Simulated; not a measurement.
# Barriers and T(E) in SiC/NbC, part 5 of 5

Is SiC/NbC a contact for electrons or for holes? The semiconductor is SiC zinc blende(111), undoped, with its far face capped by hydrogen, and the metal is NbC rock salt(111), with SiC wurtzite(0001) between them (whole bilayers). After relaxation the nearest pair at the metal is C–Si at 1.86 Å, along the normal. The common net has a side of 3.097 Å, which strains the semiconductor by +0.0 %, the layer between by +0.2 % and the metal by -2.7 %, against typed lattice constants near PBE's. The first steps treat the bulk crystals alone.

PBE DFT, plane waves, PAW files (the session's first sound run).

So far. Step 5 (The contact's transmission, atomic planes in the …): The semiconductor's channels close between -0.65 and +0.80 eV. In the worse lead the potential repeats within 55 meV, which the program flags as too much for a lead, so the metal lead, which has this step, is on the short side. At one or more of this run's solves the program warned of density in the dipole ramp over its bound, where dipole, forces and levels can be off.

### Step 7. The first cell with another functional

This step: LDA DFT, plane waves, PAW files; ballistic transmission by layer matching between semi-infinite leads.

System of this step: SiC/NbC. The cell holds 36 atoms: 18 C, 11 Si, 6 Nb and 1 H. Its edges and angles: a = 3.097 Å, b = 3.097 Å, c = 58.628 Å, α = 90.0°, β = 90.0°, γ = 120.0°. Regions: left electrode, 14 atoms (7 C and 7 Si); barrier, 8 atoms (4 C and 4 Si); right electrode, 13 atoms (7 C and 6 Nb). Vacuum lies along c.

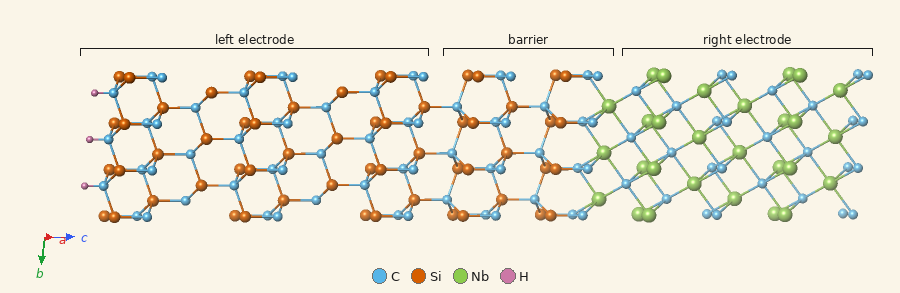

The cell of this step (carbon blue, silicon orange, niobium green, hydrogen pink). Bonds to atoms that aren't drawn are left out. 1×3×1 cells are drawn. Some periodic images of atoms are drawn too.

The first cell is run again with another functional of like gap, which tests the alignment more than the gap.

The input, input.yaml:

```yaml
crystal:
  lattice:
    - [3.097, 0.0, 0.0]
    - [-1.5485, 2.6820806755, 0.0]
    - [0.0, 0.0, 58.6284151749]
  atoms:
    - { symbol: C, position: [0.66666667, 0.33333333, 0.1381582629] }
    - { symbol: Si, position: [0.0, 0.0, 0.1489398837] }
    - { symbol: C, position: [0.0, 0.0, 0.1812887556] }
    - { symbol: Si, position: [0.33333333, 0.66666667, 0.1920703763] }
    - { symbol: C, position: [0.33333333, 0.66666667, 0.2244192483] }
    - { symbol: Si, position: [0.66666667, 0.33333333, 0.235200869] }
    - { symbol: C, position: [0.66666667, 0.33333333, 0.267549741] }
    - { symbol: Si, position: [0.0, 0.0, 0.2783313617] }
    - { symbol: C, position: [0.0, 0.0, 0.3106802336] }
    - { symbol: Si, position: [0.33333333, 0.66666667, 0.3214618543] }
    - { symbol: C, position: [0.33333333, 0.66666667, 0.3538107263] }
    - { symbol: Si, position: [0.66666667, 0.33333333, 0.364592347] }
    - { symbol: C, position: [0.66666667, 0.33333333, 0.3969476618] }
    - { symbol: Si, position: [0.0, 0.0, 0.4077396344] }
    - { symbol: C, position: [0.0, 0.0, 0.440101307] }
    - { symbol: Si, position: [0.33333333, 0.66666667, 0.4509791794] }
    - { symbol: C, position: [0.33333333, 0.66666667, 0.4834308602] }
    - { symbol: Si, position: [0.0, 0.0, 0.4942993826] }
    - { symbol: C, position: [0.0, 0.0, 0.5267485232] }
    - { symbol: Si, position: [0.33333333, 0.66666667, 0.5376640205] }
    - { symbol: C, position: [0.33333333, 0.66666667, 0.5701582913] }
    - { symbol: Si, position: [0.0, 0.0, 0.581124178] }
    - { symbol: C, position: [0.0, 0.0, 0.6129262595] }
    - { symbol: Nb, position: [0.33333333, 0.66666667, 0.6339717099] }
    - { symbol: C, position: [0.66666667, 0.33333333, 0.6559868481] }
    - { symbol: Nb, position: [0.0, 0.0, 0.6784485603] }
    - { symbol: C, position: [0.33333333, 0.66666667, 0.7009102725] }
    - { symbol: Nb, position: [0.66666667, 0.33333333, 0.7233719848] }
    - { symbol: C, position: [0.0, 0.0, 0.745833697] }
    - { symbol: Nb, position: [0.33333333, 0.66666667, 0.7682954092] }
    - { symbol: C, position: [0.66666667, 0.33333333, 0.7907571214] }
    - { symbol: Nb, position: [0.0, 0.0, 0.8132188336] }
    - { symbol: C, position: [0.33333333, 0.66666667, 0.8356805459] }
    - { symbol: Nb, position: [0.66666667, 0.33333333, 0.8581422581] }
    - { symbol: C, position: [0.0, 0.0, 0.8806039703] }
    - { symbol: H, position: [0.66666667, 0.33333333, 0.1193960297] }
kpoints:
  mp_grid: { grid: [12, 12, 1] }
scf:
  occupations: { method: fermi_dirac, width: 0.1 }
  max_iter: 150
hamiltonian:
  xc: lda
efield:
  axis: 3
  dipole_correction: true
output:
  transmission:
    kmesh: [18, 18]
    e_range: [-2.5, 2.5]
    de: 0.05
    leads: [[5, 7], [28, 30]]
  dos: { projected: true, e_range: [-6, 5], de: 0.05 }
  write_potential: true
  write_density: true
  volumetric_format: npy
```

The run is started by

```sh
> dft run input.yaml --threads 4 --pin off --max-ram 16384MiB --backend cpu --events-out ev --progress --plain --runs-dir out
```

Numbers of over 12 decimals in the logs are rounded to 6 here.

The program printed:

```text
[...]
Crystal: 36 atoms, lattice volume = 486.991 Å³
Basis set: ecut = 420 eV, 9483 PW (Γ)
Bands: 134, of which v1, the nominal top of the filled ones, is band 98 counted from 1 (97 counted from 0)
Symmetry: 6 space group operations
[...]
k-points: 19 of 144 (time reversal used)
[...]
SCF iter   1: F=—  HF=-37748.381514 eV  |F-HF|=—  |Δ(HF+E_count)|=         —  Δρ=8.31e-3  dr2=5.04e0  ethr=1.77e-3  p=-0.182 e·Å  D=-6.77e-2 V/Å  ΔV_dip=3.97 eV  dr2_dipole=2.42e-1  V_vac-E_F(+/−)=6.56/2.56 eV  ⟨swp⟩=8.2  Hψ=13586  notcnv=0  defer=109
[...]
SCF iter  17: F=-37748.200475 eV  HF=-37748.200475 eV  |F-HF|=9.27e-8  |Δ(HF+E_count)|=   1.75e-8  Δρ=2.02e-6  dr2=6.79e-8  ethr=5.13e-11  p=-0.137 e·Å  D=-5.10e-2 V/Å  ΔV_dip=2.99 eV  dr2_dipole=4.12e-8  V_vac-E_F(+/−)=6.77/3.78 eV  ⟨swp⟩=19.6  Hψ=9901  notcnv=0
[...]
SCF 1 converged in 17 iterations: F = -37748.200475 eV  dr2 = 6.79e-8
[...]
transmission: 174 of 1739 steps passed
transmission: 348 of 1739 steps passed
[...]
transmission: 1739 of 1739 steps passed
[...]
SCF converged after 17 iterations
Free energy (F): -37748.200475 eV
[...]
Internal energy: -37747.999515 eV  (E = F + TS)
E sigma→0 (E₀):  -37748.099995 eV
Entropy (-TS):   -0.200960 eV (-5.582 meV/atom)
Fermi energy:    8.463962 eV
Dipole field:    D = -0.050786 V/Å  (p = -0.136680 e·Å, saw-weighted, corrected)
Work function:   Φ+ = 6.7631 eV   Φ− = 3.7857 eV
[...]
--- Band table (eV; the first three rows and the last of 19) ---
  k-point 0: bands = [... 94 lower, 8.1971, 8.1971, 8.2369, 8.2369, 8.5755, 8.8830, 8.8830, 9.0135, ... 32 higher]
  k-point 1: bands = [... 94 lower, 7.9001, 8.0260, 8.2796, 8.4647, 8.7949, 9.0165, 9.0282, 9.2753, ... 32 higher]
  k-point 2: bands = [... 94 lower, 7.7072, 7.8269, 7.9317, 8.2517, 8.4910, 8.9324, 9.0665, 9.3908, ... 32 higher]
  k-point 18: bands = [... 94 lower, 7.6798, 7.7189, 9.5431, 9.5638, 9.5714, 9.9699, 10.0412, 10.2350, ... 32 higher]
--- Transmission ---
  basis      : 73 plane waves across, 47 finite elements along
  points     : 37, standing for a mesh of 18 x 18
[...]
channels       : 0.000000e0 a spin
[...]
slowest decay  : 0.1689 /Å at (0.0000, 0.0000)
[...]
channels       : 1.111111e0 a spin
[...]
slowest decay  : 0.1249 /Å at (0.3333, 0.2778)
  junction   : crystal 0 to crystal 1, 19.48 to 42.54 Å
    transmission   : 0.000000e0 a spin
[...]
```

Elapsed: 2.4 min, on 4 threads of Arm Neoverse V2, shared host; peak memory 2.4 GiB.

This step gave:

- free energy: -37748.2005 eV
- Fermi energy: 8.464 eV
- channels of the upper lead: 1.111
- potential step in the lower lead: 5.7 meV
- potential step in the upper lead: 53.2 meV

One spin. Table of transmission, zone mean by energy, zero at the Fermi level:

| energy (eV) | transmission, zone mean |
| --- | --- |
| -2.5000 | 0.240 |
| -2.2500 | 0.131 |
| -2.1000 | 0.150 |
| -2.0000 | 0.105 |
| -1.8500 | 0.130 |
| -1.7500 | 0.152 |
| -1.5000 | 0.125 |
| -1.4000 | 0.173 |
| -1.2500 | 0.107 |
| -1.2000 | 0.148 |
| -1.0000 | 0.0770 |
| -0.7500 | 0.0298 |
| -0.5000 | 0 |
| -0.2500 | 0 |
| 0.0000 | 0 |
| 0.2500 | 0 |
| 0.5000 | 0 |
| 0.7500 | 0 |
| 1.0000 | 2.9e-4 |
| 1.2500 | 8.1e-4 |
| 1.5000 | 0.00167 |
| 1.7500 | 0.00183 |
| 2.0000 | 0.00101 |
| 2.2500 | 4.6e-4 |
| 2.5000 | 0.00341 |

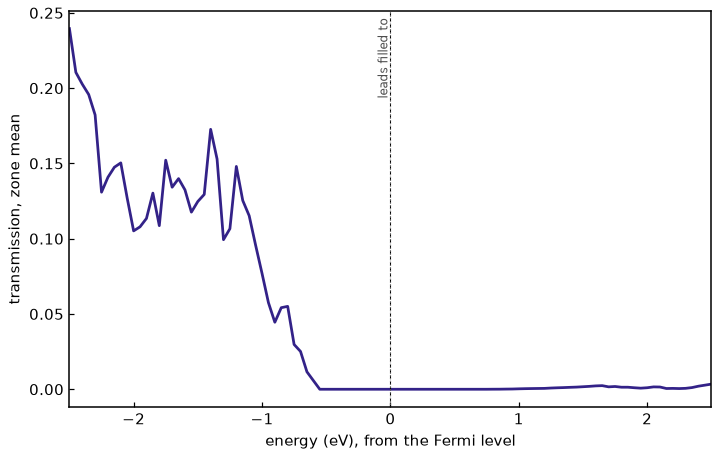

Transmission, zone mean, plotted against energy.

One spin. Table of open channels, zone mean by energy, zero at the Fermi level:

| energy (eV) | lower lead | upper lead |
| --- | --- | --- |
| -2.500 | 1.67 | 0.704 |
| -2.000 | 1.41 | 0.352 |
| -1.500 | 0.898 | 0.441 |
| -1.000 | 0.398 | 0.75 |
| -0.500 | 0 | 0.985 |
| 0.000 | 0 | 1.11 |
| 0.500 | 0 | 1.40 |
| 1.000 | 0.0648 | 1.73 |
| 1.500 | 0.176 | 1.52 |
| 2.000 | 0.306 | 2.15 |
| 2.500 | 0.472 | 1.41 |

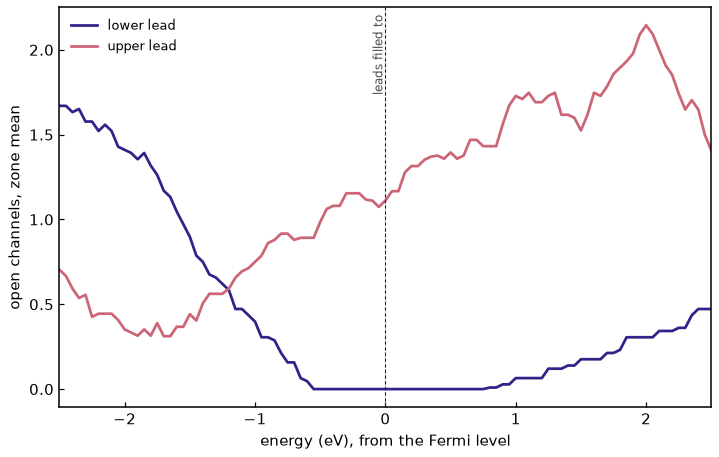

Open channels, zone mean, plotted against energy.

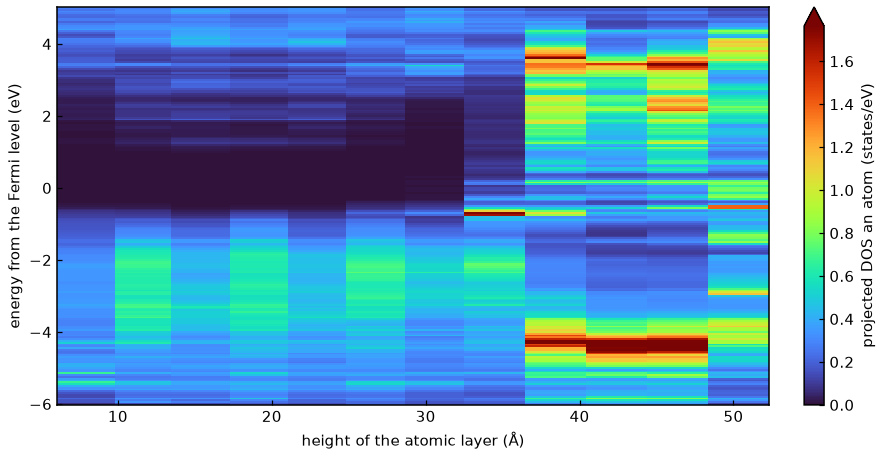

Projected DOS an atom over height of the atomic layer and energy from the Fermi level. Layers: H C Si C Si C Si C Si C Si C Si C Si C Si C Si C Si C Si C Nb C Nb C Nb C Nb C Nb C Nb C; projections on atoms miss part of the total, and the computed bands can run out at the top of the range; a column is the mean of 3 neighbouring layers, the last of those left over.

The semiconductor's channels close between -0.60 and +0.80 eV. In the worse lead the potential repeats within 53 meV, which the program flags as too much for a lead, so the metal lead, which has this step, is on the short side. At one or more of this run's solves the program warned of density in the dipole ramp over its bound, where dipole, forces and levels can be off.

### Step 8. The same cell, other settings: output.transmission.temperature = 150.0

This step: PBE DFT, plane waves, PAW files; ballistic transmission by layer matching between semi-infinite leads; changed: output.transmission.temperature = 150.0.

It is meant to test how the leads' temperature enters. Where the input is shown as a difference, that is against the step before, not the twin.

Changes to input.yaml since step 7:

```diff
@@ -48,3 +48,3 @@
 hamiltonian:
-  xc: lda
+  xc: pbe
 efield:
@@ -58,2 +58,3 @@
     leads: [[5, 7], [28, 30]]
+    temperature: 150.0
   dos: { projected: true, e_range: [-6, 5], de: 0.05 }
```

The program printed:

```text
[...]
Crystal: 36 atoms, lattice volume = 486.991 Å³
Basis set: ecut = 420 eV, 9483 PW (Γ)
Bands: 134, of which v1, the nominal top of the filled ones, is band 98 counted from 1 (97 counted from 0)
Symmetry: 6 space group operations
[...]
k-points: 19 of 144 (time reversal used)
[...]
SCF iter   1: F=—  HF=-38846.690518 eV  |F-HF|=—  |Δ(HF+E_count)|=         —  Δρ=7.90e-3  dr2=7.58e0  ethr=1.77e-3  p=-0.182 e·Å  D=-6.77e-2 V/Å  ΔV_dip=3.97 eV  dr2_dipole=1.53e-2  V_vac-E_F(+/−)=6.30/2.30 eV  ⟨swp⟩=8.5  Hψ=13544  notcnv=0  defer=121
[...]
SCF iter  19: F=-38846.510671 eV  HF=-38846.510671 eV  |F-HF|=3.91e-8  |Δ(HF+E_count)|=   2.09e-8  Δρ=2.73e-6  dr2=5.70e-8  ethr=5.13e-11  p=-0.135 e·Å  D=-5.00e-2 V/Å  ΔV_dip=2.93 eV  dr2_dipole=5.36e-9  V_vac-E_F(+/−)=6.53/3.60 eV  ⟨swp⟩=20.1  Hψ=10385  notcnv=0
[...]
SCF 1 converged in 19 iterations: F = -38846.510671 eV  dr2 = 5.70e-8
[...]
transmission: 174 of 1739 steps passed
transmission: 348 of 1739 steps passed
[...]
transmission: 1739 of 1739 steps passed
[...]
SCF converged after 19 iterations
Free energy (F): -38846.510671 eV
[...]
Internal energy: -38846.311001 eV  (E = F + TS)
E sigma→0 (E₀):  -38846.410836 eV
Entropy (-TS):   -0.199670 eV (-5.546 meV/atom)
Fermi energy:    8.720087 eV
Dipole field:    D = -0.049954 V/Å  (p = -0.134440 e·Å, saw-weighted, corrected)
Work function:   Φ+ = 6.5255 eV   Φ− = 3.5969 eV
[...]
--- Band table (eV; the first three rows and the last of 19) ---
  k-point 0: bands = [... 94 lower, 8.4624, 8.4624, 8.4881, 8.4881, 8.8289, 9.1497, 9.1497, 9.2602, ... 32 higher]
  k-point 1: bands = [... 94 lower, 8.1589, 8.2636, 8.5384, 8.7170, 9.0541, 9.2675, 9.2921, 9.5363, ... 32 higher]
  k-point 2: bands = [... 94 lower, 7.9690, 8.0659, 8.1875, 8.5162, 8.7459, 9.1971, 9.3258, 9.6414, ... 32 higher]
  k-point 18: bands = [... 94 lower, 7.9390, 7.9437, 9.7977, 9.8197, 9.8279, 10.2300, 10.2991, 10.5016, ... 32 higher]
--- Transmission ---
  basis      : 73 plane waves across, 47 finite elements along
  points     : 37, standing for a mesh of 18 x 18
[...]
channels       : 0.000000e0 a spin
[...]
slowest decay  : 0.1713 /Å at (0.0000, 0.0000)
[...]
channels       : 1.092593e0 a spin
[...]
slowest decay  : 0.1244 /Å at (0.3333, 0.2778)
  junction   : crystal 0 to crystal 1, 19.48 to 42.54 Å
    transmission   : 0.000000e0 a spin
[...]
```

Run time: 2.4 min. Hardware: 4 threads; peak memory 2.4 GiB; 9.3 min of CPU time.

Numbers from this step:

| Item | Value |
| --- | --- |
| free energy | -38846.5107 eV |
| Fermi energy | 8.720 eV |
| channels of the upper lead | 1.093 |
| potential step in the lower lead | 4.8 meV |
| potential step in the upper lead | 54.6 meV |

One spin. Table of transmission, zone mean by energy, zero at the Fermi level:

| energy (eV) | transmission, zone mean |
| --- | --- |
| -2.500 | 0.228 |
| -2.100 | 0.150 |
| -2.000 | 0.106 |
| -1.750 | 0.150 |
| -1.500 | 0.129 |
| -1.400 | 0.145 |
| -1.200 | 0.147 |
| -1.000 | 0.0731 |
| -0.500 | 0 |
| 0.000 | 0 |
| 0.500 | 0 |
| 1.000 | 2.4e-4 |
| 1.500 | 0.00153 |
| 2.000 | 9.6e-4 |
| 2.500 | 0.00256 |

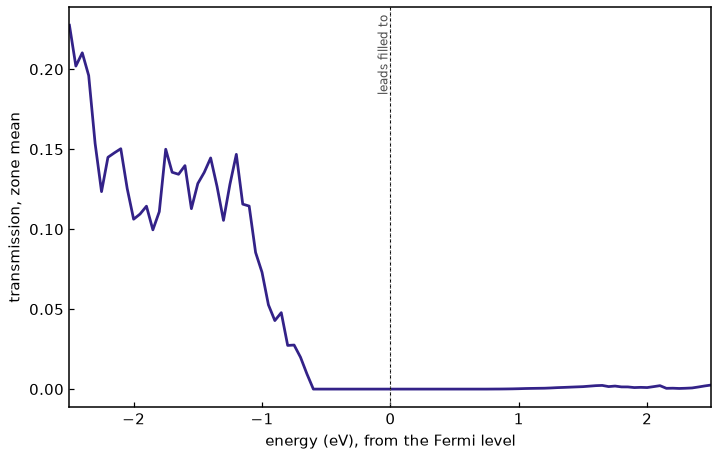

Transmission, zone mean, plotted against energy.

One spin. The open channels, zone mean by energy, zero at the Fermi level:

| energy (eV) | lower lead | upper lead |
| --- | --- | --- |
| -2.5000 | 1.67 | 0.704 |
| -2.2500 | 1.52 | 0.426 |
| -2.0000 | 1.41 | 0.352 |
| -1.7500 | 1.24 | 0.389 |
| -1.5000 | 0.861 | 0.441 |
| -1.2500 | 0.583 | 0.562 |
| -1.0000 | 0.380 | 0.75 |
| -0.7500 | 0.157 | 0.917 |
| -0.5000 | 0 | 0.966 |
| -0.2500 | 0 | 1.15 |
| 0.0000 | 0 | 1.09 |
| 0.2500 | 0 | 1.31 |
| 0.5000 | 0 | 1.40 |
| 0.7500 | 0 | 1.47 |
| 1.0000 | 0.0648 | 1.73 |
| 1.2500 | 0.120 | 1.71 |
| 1.5000 | 0.139 | 1.49 |
| 1.7500 | 0.213 | 1.90 |
| 2.0000 | 0.306 | 2.16 |
| 2.2500 | 0.343 | 1.74 |
| 2.5000 | 0.472 | 1.5 |

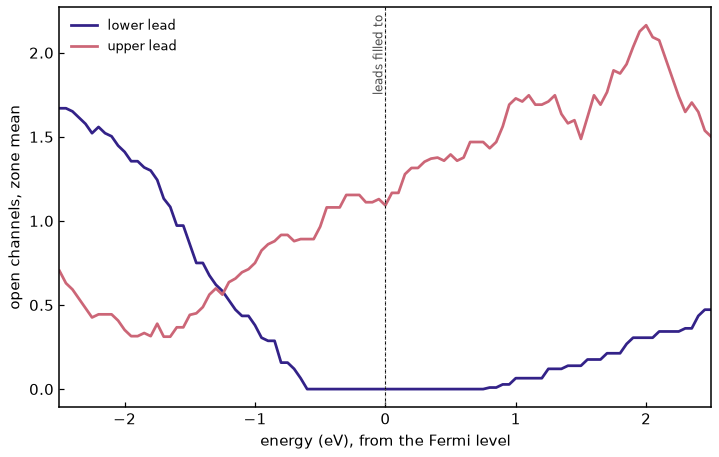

Open channels, zone mean against energy.

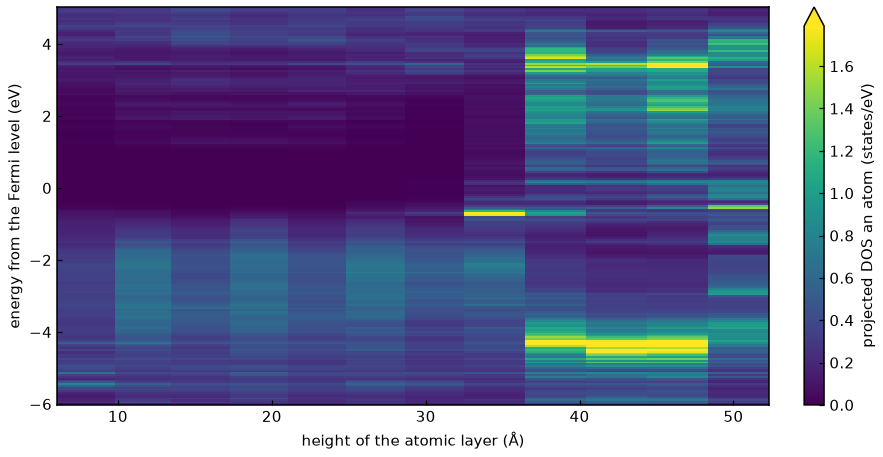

Projected DOS an atom over height of the atomic layer and energy from the Fermi level. Layers: H C Si C Si C Si C Si C Si C Si C Si C Si C Si C Si C Si C Nb C Nb C Nb C Nb C Nb C Nb C; projections on atoms miss part of the total, and the computed bands can run out at the top of the range; a column is the mean of 3 neighbouring layers, the last of those left over.

The temperature enters the conductance and not T(E) itself. No conductance was computed here for it to change. At one or more of this run's solves the program warned of density in the dipole ramp over its bound, where dipole, forces and levels can be off.

### Step 9. What came out

```json
{
 "valence edge of the semiconductor lead against the Fermi level, 8 planes": "-0.65 eV",
 "conduction edge of the semiconductor lead against the Fermi level, 8 planes": "+0.80 eV",
 "valence edge of the semiconductor lead against the Fermi level, 16 planes": "-1.10 eV",
 "conduction edge of the semiconductor lead against the Fermi level, 16 planes": "+0.35 eV",
 "valence edge of the semiconductor lead against the Fermi level, LDA": "-0.60 eV",
 "conduction edge of the semiconductor lead against the Fermi level, LDA": "+0.80 eV"
}
```

The metal's Fermi level lies in the gap of the semiconductor, 0.80 eV under the first conduction channel and 0.65 eV over the last valence one, as read in the lead, away from the contact; bands can bend on the way there. The edges are read from the typed mesh and energy grid, to 0.05 eV at best. Adding 8 atomic planes to the layer under the metal moves the conduction edge by -0.45 eV. The added planes are copies of a relaxed pair, not bulk, so this is no clean test of a field. LDA moves the edges to -0.60 and +0.80 eV, 1.40 eV apart on the grid against 1.45 eV. The semiconductor is undoped and only a few nanometres thick, with its far face capped by hydrogen. A semilocal functional narrows gaps, and the two barriers add up to the gap, so their sum is too small. No spin-orbit coupling, phonons, disorder or image charges enter; the interfaces are ordered, one cell wide and lattice-matched by strain. Semilocal gaps are too small, which can bring a band edge of the barrier nearer to the Fermi level than it is.

[Logs are printed without paths, hosts, clocks, repeated set-up lines and the standing remarks that a program may print on its own settings, such as how far it seeks lower states.]

[Hosts, paths, dates, database ids (printed as entryN), source tags and the programs' standing remarks are cut or masked in the printed files.]
